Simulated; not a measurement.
# One shape, several levels: triplet C2H3N3

Aim: a comparison of 6 runs (UHF/STO-3G, UB3LYP/6-31G*, U-wB97M-V/def2-SVP, U-wB97X/def2-SVP, UCAM-B3LYP/def2-SVP, UPBE-QIDH/def2-SVP) of triplet C2H3N3. 

Program for the calculation: unnamed code.

53 further runs of the same task are left out: 53 set aside as unsound or not needed. Runs told in other sessions of the task aren't counted.

## 1. The molecule

C2H3N3 has 8 atoms, charge 0, and is taken as a triplet. SMILES of the parent species: `c1nc[nH]n1`. The coordinates come from a PBE0-D4/def2-TZVP relaxation. That shape belongs to the parent species and isn't relaxed for this state.

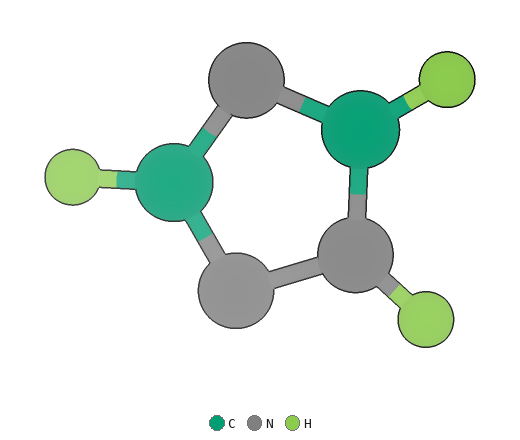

The structure, seen from a chosen angle (carbon teal, nitrogen grey, hydrogen green).

## 2. The energy at UHF/STO-3G (run 1)

run.yaml

```yaml
crystal:
  periodic: [false, false, false]
  atoms:
    - symbol: C
      position_ang: [-0.530960, 1.103010, -0.164660]
    - symbol: "N"
      position_ang: [0.765900, 0.955480, 0.199070]
    - symbol: C
      position_ang: [0.902380, -0.348850, 0.256780]
    - symbol: "N"
      position_ang: [-0.258410, -0.940460, -0.057820]
    - symbol: N
      position_ang: [-1.193820, -0.021370, -0.332430]
    - symbol: H
      position_ang: [-1.000220, 2.063970, -0.309960]
    - symbol: H
      position_ang: [1.798670, -0.892590, 0.514800]
    - symbol: H
      position_ang: [-0.483540, -1.919190, -0.105790]
basis:
  gaussian: {orbitals: STO-3G}
magnetization: {spin_polarized: true, initial_magnetization: 2}
hamiltonian: {xc: hf}
accuracy: high
output: {orbitals: {seedname: orbitals}}
```

Run with:

```bash
$ dft run run.yaml --threads 1 --pin off --max-ram 3480MiB --events-out events.jsonl --progress --plain --runs-dir runs
```

Log:

```text
Warning: RAYON_NUM_THREADS=1 ignored (pool sized by the plan → 1); use --threads N
Functional definition: HF
  name "HF"
  exchange = exact_x
  correlation = 0
593 factors; integrals over basis functions are off by at most 2.2e-8 eV
mean field evaluation 1: about -6460.5670 eV, gradient 2.1e1 eV
mean field evaluation 2: about -6460.8697 eV, gradient 2.1e1 eV
mean field evaluation 4: about -6464.5110 eV, gradient 4.2e0 eV
mean field evaluation 8: about -6465.3539 eV, gradient 1.5e-1 eV
mean field evaluation 16: about -6465.3461 eV, gradient 1.4e-8 eV
mean field evaluation 32: about -6463.5718 eV, gradient 1.9e-1 eV
mean field evaluation 64: about -6464.9727 eV, gradient 1.6e0 eV
mean field -6465.34607026 eV, -237.5970857131 hartree, gradient 1.4e-8 eV, S^2 2.312284; 1 other end points of the search recorded, 0 dependent functions left out
reference -6465.34607026 eV, -237.5970857131 hartree; 19, 17 occupied and 9, 11 virtual orbitals, 593 factors
Total energy: -6465.34607026 eV, -237.5970857131 hartree
```

It took 0.5 s on 1 thread of Arm Neoverse V1, shared host.

## 3. The energy at UB3LYP/6-31G(d) (spherical functions) (run 2)

in.yaml

```yaml
crystal:
  periodic: [false, false, false]
  atoms:
    - {symbol: C, position_ang: [-0.530960, 1.103010, -0.164660]}
    - {symbol: "N", position_ang: [0.765900, 0.955480, 0.199070]}
    - {symbol: C, position_ang: [0.902380, -0.348850, 0.256780]}
    - {symbol: N, position_ang: [-0.258410, -0.940460, -0.057820]}
    - {symbol: N, position_ang: [-1.193820, -0.021370, -0.332430]}
    - {symbol: H, position_ang: [-1.000220, 2.063970, -0.309960]}
    - {symbol: H, position_ang: [1.798670, -0.892590, 0.514800]}
    - {symbol: H, position_ang: [-0.483540, -1.919190, -0.105790]}
basis:
  gaussian: {orbitals: 6-31G_st_-spherical.json}
magnetization: {spin_polarized: true, initial_magnetization: 2}
hamiltonian: {xc: {name: B3LYP}}
accuracy: high
output: {orbitals: {seedname: orbitals}}
```

The basis set 6-31G* is read from a file made from the Basis Set Exchange's data (not shown).

Run with:

```bash
$ dft run in.yaml --threads 1 --pin off --max-ram 3480MiB --events-out events.jsonl --progress --plain --runs-dir runs
```

Log:

```text
Warning: RAYON_NUM_THREADS=1 ignored (pool sized by the plan → 1); use --threads N
Functional definition: B3LYP
  name "B3LYP"
  parameter a0 = 0.2
  parameter ax = 0.72
  parameter ac = 0.81
  exchange = (1 - a0 - ax)*slater_x + ax*b88_x + a0*exact_x
  correlation = (1 - ac)*vwn_rpa_c + ac*lyp_c
1858 factors; integrals over basis functions are off by at most 3.4e-9 eV
mean field evaluation 1: about -6581.6512 eV, gradient 3.2e1 eV
mean field evaluation 2: about -6571.3333 eV, gradient 5.4e1 eV
mean field evaluation 4: about -6586.2280 eV, gradient 7.0e0 eV
mean field evaluation 8: about -6586.7495 eV, gradient 8.3e-1 eV
mean field evaluation 16: about -6586.7575 eV, gradient 8.2e-3 eV
mean field evaluation 32: about -6586.7575 eV, gradient 1.2e-7 eV
mean field -6586.75747998 eV, -242.0588727247 hartree, gradient 3.6e-8 eV, S^2 2.031271; 4 other end points of the search recorded, 0 dependent functions left out
reference -6586.75750895 eV, -242.0588737893 hartree; 19, 17 occupied and 57, 59 virtual orbitals, 1858 factors
Total energy: -6586.75750895 eV, -242.0588737893 hartree
```

Run time: 14 s. Hardware: 1 thread of Arm Neoverse V1, shared host; peak memory 0.33 GiB.

## 4. The energy at U-wB97M-V/def2-SVP (run 3)

in.yaml

```yaml
crystal:
  periodic: [false, false, false]
  atoms:
    - {symbol: C, position_ang: [-0.530960, 1.103010, -0.164660]}
    - {symbol: "N", position_ang: [0.765900, 0.955480, 0.199070]}
    - {symbol: C, position_ang: [0.902380, -0.348850, 0.256780]}
    - {symbol: N, position_ang: [-0.258410, -0.940460, -0.057820]}
    - {symbol: "N", position_ang: [-1.193820, -0.021370, -0.332430]}
    - {symbol: H, position_ang: [-1.000220, 2.063970, -0.309960]}
    - {symbol: H, position_ang: [1.798670, -0.892590, 0.514800]}
    - {symbol: H, position_ang: [-0.483540, -1.919190, -0.105790]}
basis:
  gaussian:
    orbitals: def2-SVP
magnetization:
  spin_polarized: true
  initial_magnetization: 2
hamiltonian:
  xc: {name: wB97M-V}
accuracy: high
output:
  orbitals: {seedname: orbitals}
```

Run with:

```bash
$ dft run in.yaml --threads 1 --pin off --max-ram 3480MiB --events-out events.jsonl --progress --plain --runs-dir runs
```

Log:

```text
Warning: RAYON_NUM_THREADS=1 ignored (pool sized by the plan → 1); use --threads N
Functional definition: wB97M-V
  name "wB97M-V"
  parameter omega = 0.3/bohr
  parameter cx = 0.15
  parameter cx01 = 1.007
  parameter cx10 = 0.259
  parameter css00 = 0.443
  parameter css04 = -1.437
  parameter css10 = -4.535
  parameter css20 = -3.390
  parameter css43 = 4.278
  parameter cos00 = 1.000
  parameter cos10 = 1.358
  parameter cos20 = 2.924
  parameter cos21 = -8.812
  parameter cos60 = -1.390
  parameter cos61 = 9.142
  parameter b = 6.0
  parameter c = 0.01
  gx(w, u) = 1 - cx + cx01*u + cx10*w
  gss(w, u) = css00 + css04*u^4 + css10*w + css20*w^2 + css43*w^4*u^3
  gos(w, u) = cos00 + cos10*w + (cos20 + cos21*u)*w^2 + (cos60 + cos61*u)*w^6
  exchange = spin_sum(e_x_unif_sr(omega)*gx(b97_w, b97_u_x)) + cx*exact_x_sr(omega) + exact_x_lr(omega)
  correlation = spin_sum(e_c_pw_mod_same_spin*gss(b97_w, b97_u_same))
      + integral(e_c_pw_mod_opposite_spin*gos(b97_w_opposite, b97_u_opposite)) + vv10(b, c)
2085 factors; integrals over basis functions are off by at most 3.4e-9 eV
299 factors; integrals over basis functions are off by at most 2.2e-9 eV
mean field evaluation 1: about -6576.6580 eV, gradient 2.4e1 eV
mean field evaluation 2: about -6577.7855 eV, gradient 2.1e1 eV
mean field evaluation 4: about -6579.5088 eV, gradient 1.5e0 eV
mean field evaluation 8: about -6579.7361 eV, gradient 4.4e-1 eV
mean field evaluation 16: about -6579.7531 eV, gradient 1.6e-2 eV
mean field evaluation 32: about -6579.7531 eV, gradient 5.2e-6 eV
mean field -6579.75309041 eV, -241.8014661557 hartree, gradient 8.2e-8 eV, S^2 2.029960; 6 other end points of the search recorded, 0 dependent functions left out
reference -6579.75309380 eV, -241.8014662803 hartree; 19, 17 occupied and 66, 68 virtual orbitals, 2085 factors
Total energy: -6579.75309380 eV, -241.8014662803 hartree
```

Run time: 2.4 min. Hardware: 1 thread of Arm Neoverse V1, shared host; peak memory 0.89 GiB.

Runs 4 to 5 aren't shown in full; the table further down has their settings and results.

## 5. The energy at UPBE-QIDH/def2-SVP (run 6)

job.yaml

```yaml
crystal:
  periodic: [false, false, false]
  atoms:
    - symbol: C
      position_ang: [-0.530960, 1.103010, -0.164660]
    - symbol: "N"
      position_ang: [0.765900, 0.955480, 0.199070]
    - symbol: C
      position_ang: [0.902380, -0.348850, 0.256780]
    - symbol: "N"
      position_ang: [-0.258410, -0.940460, -0.057820]
    - symbol: "N"
      position_ang: [-1.193820, -0.021370, -0.332430]
    - symbol: H
      position_ang: [-1.000220, 2.063970, -0.309960]
    - symbol: H
      position_ang: [1.798670, -0.892590, 0.514800]
    - symbol: H
      position_ang: [-0.483540, -1.919190, -0.105790]
basis:
  gaussian: {orbitals: def2-SVP}
output: {orbitals: {seedname: orbitals}}
magnetization: {spin_polarized: true, initial_magnetization: 2}
hamiltonian: {xc: {name: PBE-QIDH}}
correlation: {frozen_orbitals: {C: 1, H: 0, "N": 1}}
accuracy: high
```

Run with:

```bash
$ dft run job.yaml --threads 1 --pin off --max-ram 3480MiB --events-out events.jsonl --progress --plain --runs-dir runs
```

Log:

```text
Warning: RAYON_NUM_THREADS=1 ignored (pool sized by the plan → 1); use --threads N
Functional definition: PBE-QIDH
  name "PBE-QIDH"
  parameter a = 3^(-1/3)
  parameter c = 1/3
  exchange = (1 - a)*pbe_x + a*exact_x
  correlation = (1 - c)*pbe_c + c*(mp2_os + mp2_ss)
2085 factors; integrals over basis functions are off by at most 3.4e-9 eV
mean field evaluation 1: about -6561.9255 eV, gradient 2.2e1 eV
mean field evaluation 2: about -6561.9326 eV, gradient 2.2e1 eV
mean field evaluation 4: about -6564.4962 eV, gradient 3.5e0 eV
mean field evaluation 8: about -6564.7688 eV, gradient 4.5e-1 eV
mean field evaluation 16: about -6564.7808 eV, gradient 2.6e-3 eV
mean field evaluation 32: about -6564.7808 eV, gradient 2.5e-7 eV
mean field -6564.78082752 eV, -241.2512456432 hartree, gradient 8.9e-8 eV, S^2 2.130409; 0 other end points of the search recorded, 0 dependent functions left out
5 core orbitals not correlated: weight in the atoms' cores, before any rotation towards them, 1.000 or more for the frozen orbitals, at most 0.000 for the correlated occupied ones
reference -6564.78082830 eV, -241.2512456719 hartree; 14, 12 occupied and 66, 68 virtual orbitals, 2085 factors
second order -20.87168738 eV of doubles, -0.00000000 eV of singles
Total energy: -6571.73805743 eV, -241.5069191266 hartree
```

Wall time 14 s (1 thread of Arm Neoverse V1, shared host); peak memory 0.38 GiB.

## 6. All runs side by side

```csv
run,level,frozen core orbitals,energy (Eh),HOMO energy (eV),LUMO energy (eV),⟨S²⟩,wall time
1,UHF/STO-3G,–,-237.597086,-4.80,3.72,2.312,0.5 s
2,UB3LYP/6-31G* (spherical functions),–,-242.058874,-2.36,–,2.031,14 s
3,U-wB97M-V/def2-SVP,–,-241.801466,-4.82,-2.50,2.030,2.4 min
4,U-wB97X/def2-SVP,–,-241.825831,-5.08,-2.36,2.046,67 s
5,UCAM-B3LYP/def2-SVP,–,-241.777167,-4.13,-3.39,2.043,18 s
6,UPBE-QIDH/def2-SVP,5,-241.506919,-5.06,-1.87,2.130,14 s
```

## 7. What came out

| quantity | value |
| --- | --- |
| run 6: total energy | -241.50692 Eh |
| run 6: HOMO energy (SCF part's orbitals) (highest over α and β) | -5.06 eV |
| run 6: LUMO energy (SCF part's orbitals) (lowest over α and β) | -1.87 eV |
| run 6: ⟨S²⟩ | 2.130 |

In words: Totals of different functionals can't be ranked against each other. In run 1 the basis is minimal, so the values are rough. Spin contamination of the reference: run 1 ⟨S²⟩ = 2.31, run 6 ⟨S²⟩ = 2.13. All runs together took 4.3 min, the longest 2.4 min.
